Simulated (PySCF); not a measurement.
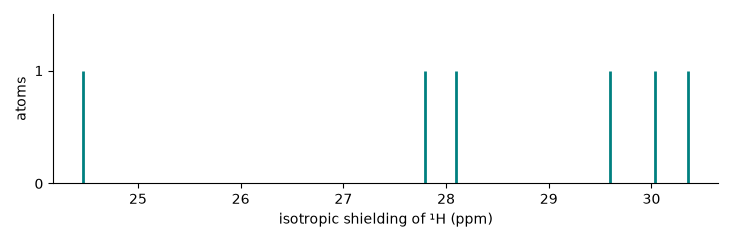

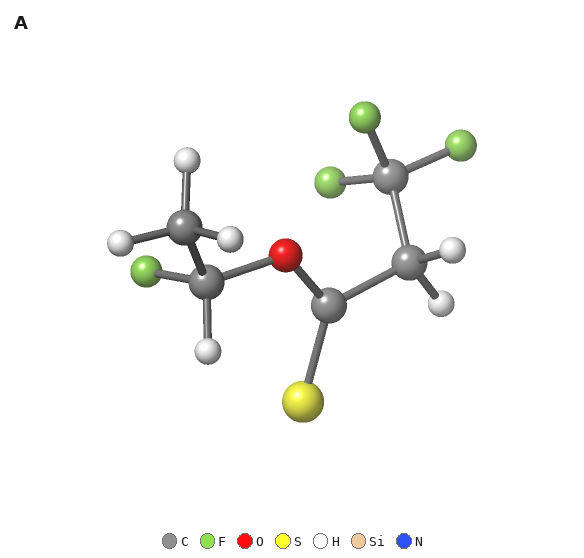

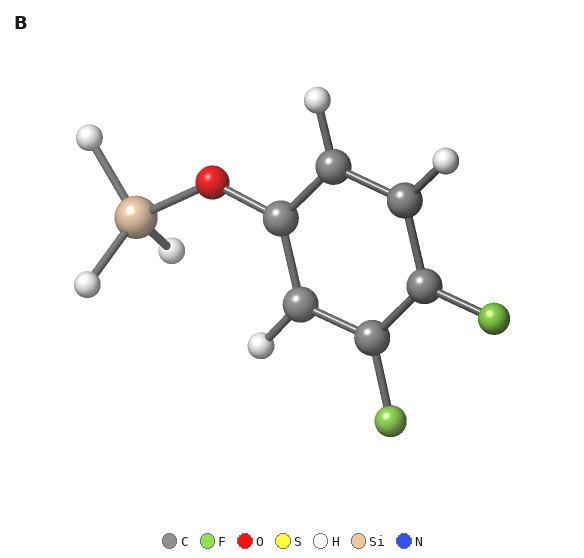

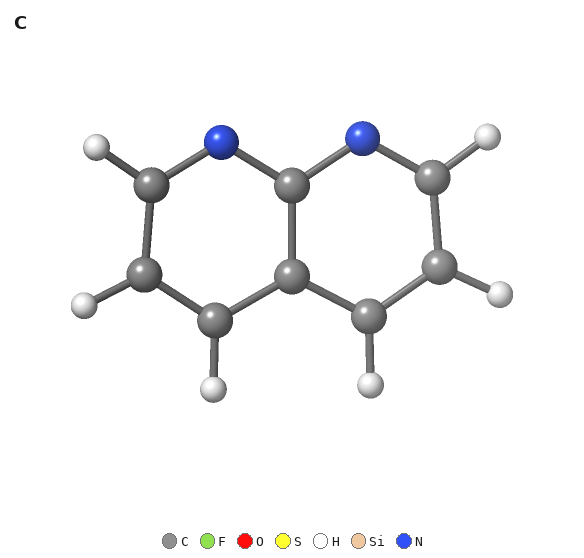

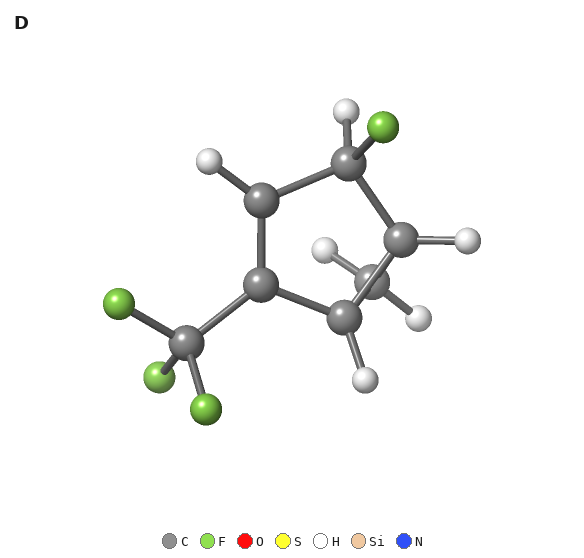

The sticks are computed shieldings of one of the molecules, for one fixed geometry (GFN2-xTB) with near-equal lines merged to their mean. Low shielding means a high chemical shift. Method: GIAO PBE0/pcSseg-1 NMR shielding, non-relativistic, gas phase (PySCF 2.14.0).

Question: Which molecule gives this pattern?

Answer: A, `C[C@@H](F)OC(=S)CC(F)(F)F`. Its 6 H atoms give lines at 24.47, 27.80, 28.09, 29.59, 30.03, 30.35 ppm.

The geometry is semi-empirical. Around Si such bond lengths and angles can be off by a tenth of an ångström or more and by several degrees, and values that hang on the shape move with them.

Timing: 4 timed runs behind this (PBE0/pcSseg-1 NMR shielding; inputs of 16 to 17 atoms) needed 28 to 60 s of wall time each, on one thread (processor not recorded).
